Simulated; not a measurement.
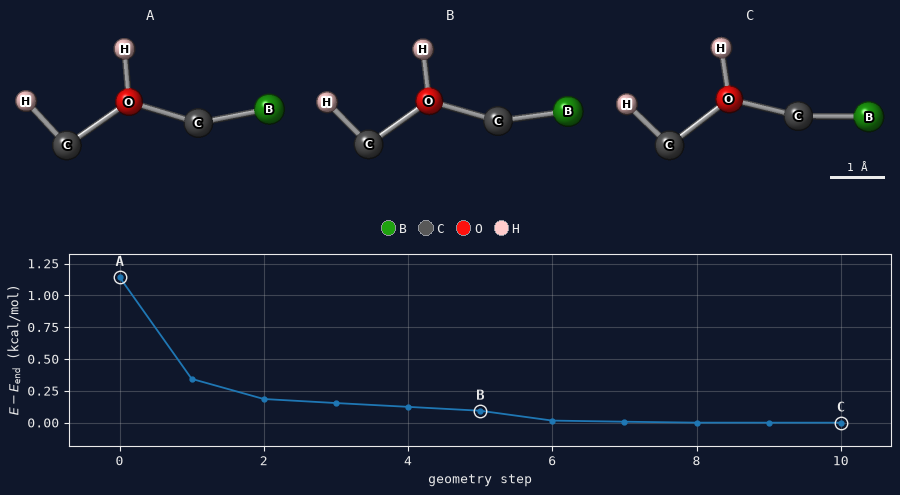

Frames of a relaxation of C₂H₂BO (multiplicity 2), marked on the history of the run. Style: ball-and-stick. Shown face on.



Level of theory: UKS PBE0-D4/def2-TZVP. Set-up: force threshold 0.005 eV/Å; at most 200 steps.

> Describe the path.

After 10 geometry steps the energy has fallen by 1.14 kcal/mol. Largest force component: 1.2 eV/Å at the start, 0.0021 eV/Å at the end. The B atom moves most after the best rigid fit: 0.14 Å. Largest moves by element: B 0.14 Å, C 0.13 Å, H 0.06 Å, O 0.05 Å. Some distances before and after: B–C 1.360 → 1.324 Å, C–O 1.363 → 1.337 Å, H–O 0.998 → 0.978 Å, C–H 1.132 → 1.112 Å. Bond angles that change, for instance: B–C–O 152.0° → 166.8°. Cost: 20 s on 2 threads of AMD EPYC 9B45 (shared host). From step 0 to 5: the B atom moves most (0.05 Å), energy −1.05 kcal/mol. From step 5 to 10: the B atom moves most (0.10 Å), energy −0.09 kcal/mol.

| step | E − E(0), kcal/mol | largest force component, eV/Å |
| --- | --- | --- |
| 0 | 0.00 | 1.1618 |
| 1 | -0.80 | 0.3552 |
| 2 | -0.96 | 0.2337 |
| 3 | -0.99 | 0.1553 |
| 4 | -1.02 | 0.0771 |
| 5 | -1.05 | 0.0905 |
| 6 | -1.13 | 0.1004 |
| 7 | -1.14 | 0.1467 |
| 8 | -1.14 | 0.0308 |
| 9 | -1.14 | 0.0176 |
| 10 | -1.14 | 0.0021 |
